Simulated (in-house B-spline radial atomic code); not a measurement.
Method: scalar-relativistic (spin-free one-electron X2C) CAM-B3LYP, spin-polarised, spherical fractional occupations, Fermi nucleus, basis-set limit; computed with an in-house B-spline radial code. The occupation of the 4f shell is varied from Bi⁶⁺ ([Xe] 4f13 5d10 (high spin)) to Bi⁵⁺ ([Xe] 4f14 5d10), with spherical fractional occupations. Wanted, and plotted below: the total energy less the straight line between the end points, and the eigenvalue of 4f↓ (the dashed line is minus the energy to take the whole electron out).

The curve is convex (below the straight line), with the largest deviation among the points computed, −3.96 eV, at 0.5. The end points differ by 230.7 eV, the energy to take the electron out. The eigenvalue, which is the slope of the energy (Janak's theorem), moves from −246.7 eV at 0 to −215.0 eV at 1; for a straight line it would stay constant, and a parabola would sag by an eighth of this change, scaled to a whole electron, 3.96 eV. Convexity is the mark of the delocalisation error, which puts fractional charges too low; for p, d and f shells the spherical spreading of the fraction adds to it. The shell lies under occupied ones, so the straight line is a guide here rather than an exact condition. Exact exchange at spherical fractional occupations leaves self-interaction in partly filled shells, which adds to the curvature.

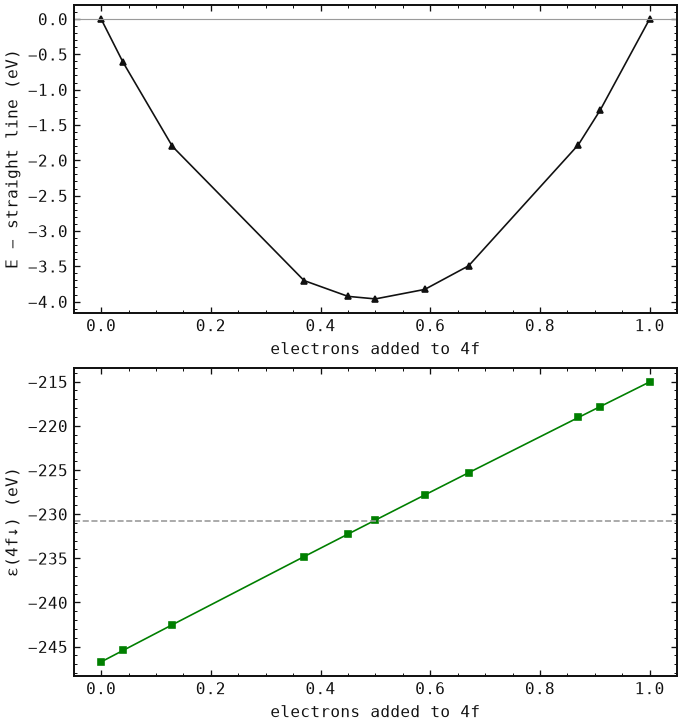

Run times: 11 timed runs behind this needed 1.5 to 1.7 s of wall time each (median 1.6 s), on one thread (processor not recorded).
